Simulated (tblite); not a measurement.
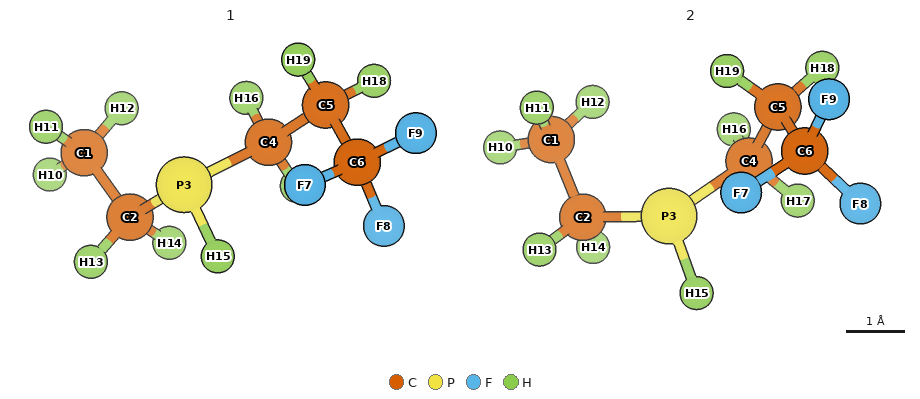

Two geometries of C$_{5}$H$_{10}$F$_{3}$P, drawn at one scale. One is the start of a relaxation, the other its converged end. A ball-and-stick model, seen from a free direction.

The calculation used tblite 0.8.0, GFN2-xTB geometry optimisation, gas phase. 

Question: Which geometry has the lower energy?

Answer: Structure 1 is the relaxed one. The energy falls by 33.3 kcal/mol in 144 geometry steps. The atom that moves furthest after the best rigid fit is F9 (1.05 Å). Largest moves by element: F 1.05 Å, H 0.90 Å, P 0.83 Å, C 0.55 Å. Near-neighbour distances that change, for instance: P3–F7 2.430 → 2.868 Å, C6–F7 1.402 → 1.341 Å, P3–H15 1.450 → 1.399 Å, P3–C4 1.838 → 1.877 Å. Among the angles between lasting bonds that change: C2–P3–H15 111.2° → 93.9°, C2–P3–C4 114.3° → 97.6°, C4–P3–H15 107.4° → 95.7°.

Cost: the GFN2-xTB geometry optimisation behind this (19 atoms in its input) took 1.5 s (wall time) on one thread of Intel Xeon Platinum 8559C, with a peak memory of 0.18 GiB. The host was shared with other jobs.
